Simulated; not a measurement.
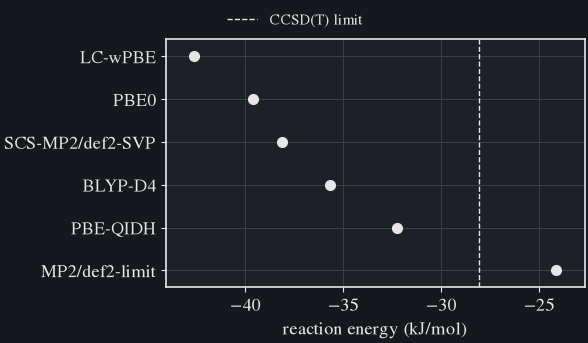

Electronic reaction energy of C₂H₁₀GeOSi (C[O][GeH]([CH3])[SiH3]) + HF (F) → CH₇FGeSi ([CH3][GeH]([F])[SiH3]) + CH₄O (CO) (SMILES in brackets) at several levels (functionals in def2-TZVPP unless a basis is named), isolated molecules at PBE0-D4 triple-zeta geometries, minima by their frequencies, no zero-point or thermal terms. The line is frozen-core CCSD(T) at the basis limit (MP2 extrapolated from triple and quadruple zeta, plus CCSD(T) less MP2 in a smaller set). PBE-QIDH holds a correlation term that converges slowly with the basis, so part of the distance to the limit is basis error. No dispersion term is added to LC-wPBE, PBE0 and PBE-QIDH. The distance of SCS-MP2/def2-SVP to the limit includes basis error.

> What range do the values span, the line included?

From −42.6 kJ/mol (LC-wPBE) to −24.1 kJ/mol (MP2/def2-limit).

> Which level comes closest to the line (CCSD(T) limit), and which misses most?

Closest MP2/def2-limit (−24.1 kJ/mol), against −28.1 kJ/mol; farthest LC-wPBE (−42.6 kJ/mol).

Known limits of this run: no scalar relativity up to krypton; outer-core shells are correlated without core-valence functions, which makes the correlated values less sure; one conformer of each flexible molecule.
